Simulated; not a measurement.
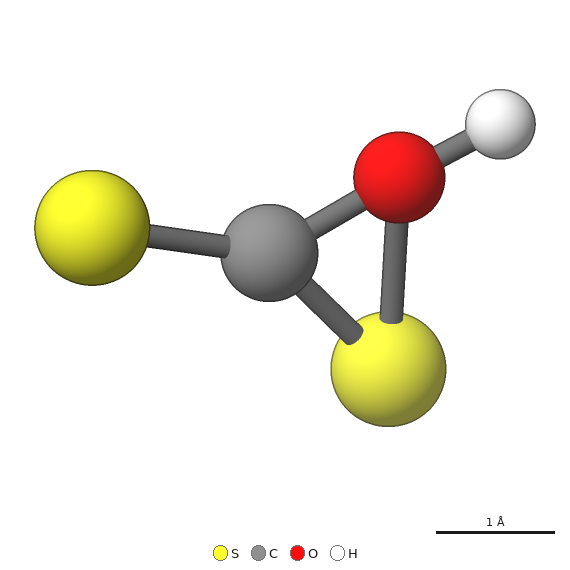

Starting geometry of the run.

The calculation was set up as follows.

```yaml
crystal:
  periodic: [false, false, false]
  atoms:
    - {symbol: S, position_ang: [-0.751652, 1.251953, -0.112406]}
    - {symbol: C, position_ang: [-0.143056, -0.260316, 0.155762]}
    - {symbol: O, position_ang: [0.935008, -0.898126, -0.094401]}
    - {symbol: S, position_ang: [-0.399759, -1.778644, 0.808775]}
    - {symbol: H, position_ang: [1.775103, -1.364933, -0.225669]}
basis:
  gaussian: {orbitals: def2-SVP}
total_charge: 1
hamiltonian: {xc: pbe, dispersion: d4}
relax: {f_tol: 0.03, max_steps: 250}
```

It was started with:

```sh
dft run in.yaml --threads 2 --pin off --events-out ev --progress --plain --max-ram 4352MiB
```

Output (its end):

```
769 factors; their error is unknown
mean field -24739.44005867 eV, -909.1576531613 hartree, gradient 2.7e-5 eV, S^2 0.000000; 1 other end points of the search recorded, 0 dependent functions left out
the calculation of the forces begins
reference -24739.44007893 eV, -909.1576539058 hartree; 23, 23 occupied and 46, 46 virtual orbitals, 769 factors
Total energy: -24739.55011054 eV, -909.1616974930 hartree
Atom 0 at    -1.071794     1.501201     0.014498 Å, force    -0.002482     0.006508    -0.001033 eV/Å
Atom 1 at    -0.570121     0.089865     0.322574 Å, force     0.002275    -0.002811    -0.000906 eV/Å
Atom 2 at     1.144245    -1.626678    -0.458908 Å, force    -0.001157     0.001039    -0.001692 eV/Å
Atom 3 at    -0.092048    -1.469630     0.632320 Å, force     0.000769    -0.004765     0.002498 eV/Å
Atom 4 at     2.005363    -1.544825     0.021577 Å, force     0.000594     0.000028     0.001133 eV/Å
Dipole moment:     0.139557     0.204296     0.235023 e Å
```

Cost: the calculation behind this (5 atoms in its input) took 19 s on 2 threads of Arm Neoverse V1. The host was shared, so the time is rough. The program was a development build.
